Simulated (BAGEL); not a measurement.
# C4H4O2 (diketene) at 3 levels

Wanted: a comparison of 3 runs (B3LYP/6-31G*, PBE0/6-31G*, RI-MP2/6-31G*) of C4H4O2 (diketene). 

The calculation is run with BAGEL 1.2.2.

5 further runs of the same task are left out: 1 that didn't finish, 4 set aside as unsound or not needed. Runs told in other sessions of the task aren't counted.

## Step 1: Starting point

C4H4O2: 10 atoms, total charge 0, spin state singlet. As SMILES, `C=C1CC(=O)O1`. Geometry: relaxed at PBE0-D4/def2-TZVP.

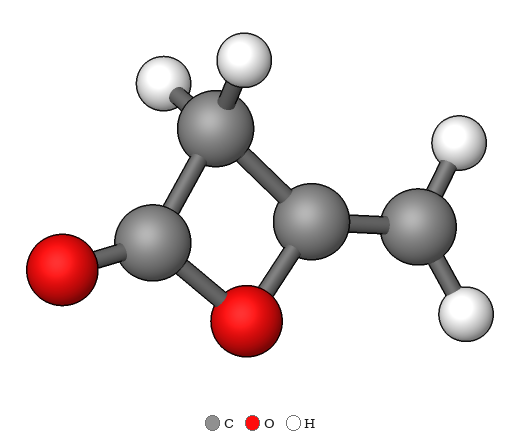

The structure, seen from a chosen angle (carbon grey, oxygen red, hydrogen white).

## Step 2: A single-point energy at B3LYP/6-31G(d) (density fitting with cc-pvqz-jkfit, spherical functions) (run 1)

input.json

```json
{ "bagel": [

{
  "title": "molecule",
  "basis": "6-31gs.json",
  "df_basis": "cc-pvqz-jkfit",
  "angstrom": "true",
  "geometry": [
    { "atom": "C", "xyz": [      -0.423440,      -1.698760,       0.331040 ] },
    { "atom": "C", "xyz": [      -0.251690,      -0.429010,       0.037440 ] },
    { "atom": "C", "xyz": [       0.810580,       0.627660,       0.086270 ] },
    { "atom": "C", "xyz": [      -0.293510,       1.489720,      -0.502350 ] },
    { "atom": "O", "xyz": [      -0.471460,       2.597690,      -0.863070 ] },
    { "atom": "O", "xyz": [      -1.202150,       0.444380,      -0.505290 ] },
    { "atom": "H", "xyz": [       0.393710,      -2.270090,       0.748410 ] },
    { "atom": "H", "xyz": [      -1.373830,      -2.186920,       0.161940 ] },
    { "atom": "H", "xyz": [       1.143130,       0.938730,       1.076680 ] },
    { "atom": "H", "xyz": [       1.668670,       0.486610,      -0.571060 ] }
  ]
},

{
  "title": "ks",
  "xc_func": "b3lyp"
},

{
  "title": "print",
  "file": "orbitals.molden",
  "orbitals": "true"
}

]}
```

The basis set 6-31G* is read from a file made from the Basis Set Exchange's data (not shown).

The run is started by

```console
$ BAGEL_NUM_THREADS=1 BAGEL input.json > input.out
```

Output:

```text
* using 1 threads per process

  ===============================================================
  ===============================================================

  *** Geometry ***

  { "atom" : "C", "xyz" : [     -0.800186,     -3.210191,      0.625575 ] },
  { "atom" : "C", "xyz" : [     -0.475625,     -0.810711,      0.070751 ] },
  { "atom" : "C", "xyz" : [      1.531774,      1.186105,      0.163027 ] },
  { "atom" : "C", "xyz" : [     -0.554654,      2.815163,     -0.949304 ] },
  { "atom" : "O", "xyz" : [     -0.890930,      4.908923,     -1.630966 ] },
  { "atom" : "O", "xyz" : [     -2.271734,      0.839756,     -0.954860 ] },
  { "atom" : "H", "xyz" : [      0.744004,     -4.289848,      1.414290 ] },
  { "atom" : "H", "xyz" : [     -2.596162,     -4.132680,      0.306022 ] },
  { "atom" : "H", "xyz" : [      2.160203,      1.773943,      2.034630 ] },
  { "atom" : "H", "xyz" : [      3.153329,      0.919560,     -1.079147 ] },

  Number of auxiliary basis functions:      840

  Since a DF basis is specified, we compute 2- and 3-index integrals:
    o Being stored without compression. Storage requirement is 0.057 GB

  Number of basis functions:       92
  Number of electrons      :       44

    * METHOD: MOLECULE                             0.78

  *** Kohn-Sham DFT ***

    * Removing 20641 points whose weight is below 1.00e-10
    * Grid points: 128419

  === Nuclear Repulsion ===
   218.7151346041

       - DIIS with orbital gradients will be used.

  === KS iteration (b3lyp / 6-31gs.json) ===
      0       -258.31466074          0.14948903           0.53
      1       -201.45724566          0.15000604           0.53
      2       -173.95975787          0.24336282           0.52
      3       -267.30756454          0.16487130           0.53
      4       -288.36662405          0.12399697           0.53
      5       -290.72246307          0.11246762           0.52
[... 21 lines of this table left out ...]
     27       -305.23141700          0.00000001           0.54
     28       -305.23141700          0.00000000           0.56
    * SCF iteration converged.

    * Permanent dipole moment:
           (   -0.852208,     0.885270,    -0.514673) a.u.

    * METHOD: KS                                  15.98

    * METHOD: PRINT                                0.02

  ===============================================================
```

Run time: 17 s. Hardware: 1 thread of Arm Neoverse V2, shared host; peak memory 0.56 GiB.

## Step 3: The energy at PBE0/6-31G(d) (density fitting with cc-pvqz-jkfit, spherical functions) (run 2)

job.json

```json
{ "bagel" : [

{
  "title" : "molecule",
  "basis" : "6-31gs.json",
  "df_basis" : "cc-pvqz-jkfit",
  "angstrom" : true,
  "geometry" : [
    { "atom" : "C", "xyz" : [      -0.423440,      -1.698760,       0.331040 ] },
    { "atom" : "C", "xyz" : [      -0.251690,      -0.429010,       0.037440 ] },
    { "atom" : "C", "xyz" : [       0.810580,       0.627660,       0.086270 ] },
    { "atom" : "C", "xyz" : [      -0.293510,       1.489720,      -0.502350 ] },
    { "atom" : "O", "xyz" : [      -0.471460,       2.597690,      -0.863070 ] },
    { "atom" : "O", "xyz" : [      -1.202150,       0.444380,      -0.505290 ] },
    { "atom" : "H", "xyz" : [       0.393710,      -2.270090,       0.748410 ] },
    { "atom" : "H", "xyz" : [      -1.373830,      -2.186920,       0.161940 ] },
    { "atom" : "H", "xyz" : [       1.143130,       0.938730,       1.076680 ] },
    { "atom" : "H", "xyz" : [       1.668670,       0.486610,      -0.571060 ] }
  ]
},

{
  "title" : "ks",
  "xc_func" : "pbe0"
},

{
  "title" : "print",
  "file" : "orbitals.molden",
  "orbitals" : true
}

]}
```

The basis set 6-31G* is read from a file made from the Basis Set Exchange's data (not shown).

The run is started by

```console
$ BAGEL_NUM_THREADS=1 BAGEL job.json > job.out
```

Output:

```text
* using 1 threads per process

  ===============================================================
  ===============================================================

  *** Geometry ***

  { "atom" : "C", "xyz" : [     -0.800186,     -3.210191,      0.625575 ] },
  { "atom" : "C", "xyz" : [     -0.475625,     -0.810711,      0.070751 ] },
  { "atom" : "C", "xyz" : [      1.531774,      1.186105,      0.163027 ] },
  { "atom" : "C", "xyz" : [     -0.554654,      2.815163,     -0.949304 ] },
  { "atom" : "O", "xyz" : [     -0.890930,      4.908923,     -1.630966 ] },
  { "atom" : "O", "xyz" : [     -2.271734,      0.839756,     -0.954860 ] },
  { "atom" : "H", "xyz" : [      0.744004,     -4.289848,      1.414290 ] },
  { "atom" : "H", "xyz" : [     -2.596162,     -4.132680,      0.306022 ] },
  { "atom" : "H", "xyz" : [      2.160203,      1.773943,      2.034630 ] },
  { "atom" : "H", "xyz" : [      3.153329,      0.919560,     -1.079147 ] },

  Number of auxiliary basis functions:      840

  Since a DF basis is specified, we compute 2- and 3-index integrals:
    o Being stored without compression. Storage requirement is 0.057 GB

  Number of basis functions:       92
  Number of electrons      :       44

    * METHOD: MOLECULE                             0.86

  *** Kohn-Sham DFT ***

    * Removing 20641 points whose weight is below 1.00e-10
    * Grid points: 128419

  === Nuclear Repulsion ===
   218.7151346041

       - DIIS with orbital gradients will be used.

  === KS iteration (pbe0 / 6-31gs.json) ===
      0       -257.98314862          0.14916578           0.51
      1       -201.78606350          0.14914958           0.52
      2       -174.93569948          0.24653496           0.53
      3       -267.06216660          0.16497026           0.55
      4       -288.33918234          0.12232091           0.54
      5       -290.66494189          0.11121478           0.53
[... 17 lines of this table left out ...]
     23       -304.89539873          0.00000003           0.54
     24       -304.89539873          0.00000001           0.55
    * SCF iteration converged.

    * Permanent dipole moment:
           (   -0.868845,     0.895849,    -0.522887) a.u.

    * METHOD: KS                                  14.10

    * METHOD: PRINT                                0.02

  ===============================================================
```

Run time: 15 s. Hardware: 1 thread of Arm Neoverse V2, shared host; peak memory 0.56 GiB.

## Step 4: The energy at RI-MP2/6-31G(d) (density fitting with cc-pvqz-jkfit, spherical functions) (run 3)

Changes to job.json since step 3:

```diff
@@ -22,4 +22,3 @@
 {
-  "title" : "ks",
-  "xc_func" : "pbe0"
+  "title" : "hf"
 },
@@ -27,5 +26,4 @@
 {
-  "title" : "print",
-  "file" : "orbitals.molden",
-  "orbitals" : true
+  "title" : "mp2",
+  "ncore" : 6
 }
```

The basis set 6-31G* is read from a file made from the Basis Set Exchange's data (not shown).

The run is started by

```console
$ BAGEL_NUM_THREADS=1 BAGEL job.json > job.out
```

Output:

```text
* using 1 threads per process

  ===============================================================
  ===============================================================

  *** Geometry ***

  { "atom" : "C", "xyz" : [     -0.800186,     -3.210191,      0.625575 ] },
  { "atom" : "C", "xyz" : [     -0.475625,     -0.810711,      0.070751 ] },
  { "atom" : "C", "xyz" : [      1.531774,      1.186105,      0.163027 ] },
[... 6 lines of this table left out ...]
  { "atom" : "H", "xyz" : [      3.153329,      0.919560,     -1.079147 ] },

  Number of auxiliary basis functions:      840

  Since a DF basis is specified, we compute 2- and 3-index integrals:
    o Being stored without compression. Storage requirement is 0.057 GB

  Number of basis functions:       92
  Number of electrons      :       44

    * METHOD: MOLECULE                             0.88

  *** RHF ***

  === Nuclear Repulsion ===
   218.7151346041

      * DIIS with orbital gradients will be used.

  === RHF iteration (6-31gs.json) ===
      0       -303.22069850          0.02009412           0.19
      1       -303.37938887          0.01465622           0.19
      2       -303.48075790          0.00208075           0.18
[... 13 lines of this table left out ...]
     16       -303.48468591          0.00000001           0.19
    * SCF iteration converged.

    * Permanent dipole moment:
           (   -1.045792,     1.048998,    -0.621324) a.u.

    * METHOD: HF                                   3.43

  *** RHF ***

  === Nuclear Repulsion ===
   218.7151346041

      * DIIS with orbital gradients will be used.

  === RHF iteration (6-31gs.json) ===
      0       -303.48468591          0.00000000           0.18
    * SCF iteration converged.

    * Permanent dipole moment:
           (   -1.045792,     1.048998,    -0.621324) a.u.

  === DF-MP2 calculation ===

    * freezing 6 orbitals
    * 3-index integral transformation done
    * assembly done

      MP2 correlation energy:   -0.8424957313      0.16

      MP2 total energy:       -304.3271816449

    * METHOD: MP2                                  0.55

  ===============================================================
```

Wall time 5.1 s (1 thread of Arm Neoverse V2, shared host); peak memory 0.2 GiB.

## Step 5: The series

```csv
run,level,frozen core orbitals,energy (Eh),dipole moment (D),HOMO energy (eV),LUMO energy (eV),wall time
1,"B3LYP/6-31G* (density fitting with cc-pvqz-jkfit, spherical functions)",–,-305.231417,3.39,-7.03,-0.09,17 s
2,"PBE0/6-31G* (density fitting with cc-pvqz-jkfit, spherical functions)",–,-304.895399,3.44,-7.33,0.13,15 s
3,"RI-MP2/6-31G* (density fitting with cc-pvqz-jkfit, spherical functions)",6,-304.327182,–,–,–,5.1 s
```

## Step 6: Summary of results

```
                                          quantity          value
                               run 3: total energy  -304.32718 Eh
run 3: correlation energy (6 core orbitals frozen)     -842.5 mEh
```

In words: Totals of different functionals can't be ranked against each other. All runs together took 38 s, the longest 17 s.
